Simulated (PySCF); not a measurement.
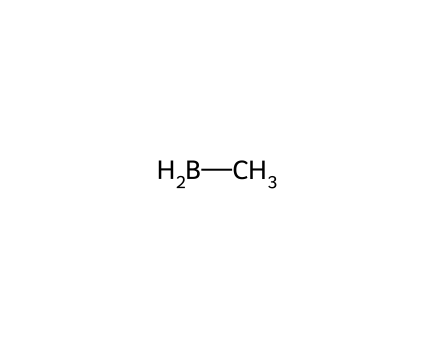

The drawing above gives the connectivity. Computed geometry: PBE0-D3(BJ)/def2-SVP optimisation. No frequency run is at hand to confirm it as a minimum.

What does the molecule look like in three dimensions?

The molecule is CH₅B. Its SMILES string is `BC`. It has no ring. Among its groups: B–H bond. Coordination: 1 B trigonal planar; 1 C tetrahedral.

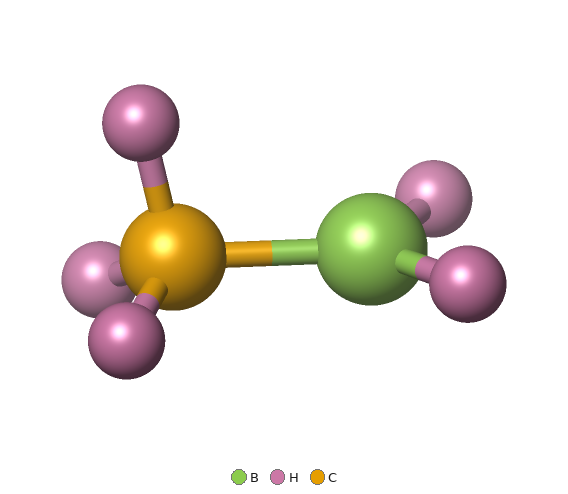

Timing: the PBE0-D3(BJ)/def2-SVP geometry optimisation behind this (7 atoms in its input) took 3.5 s (wall time) on one thread (processor not recorded).
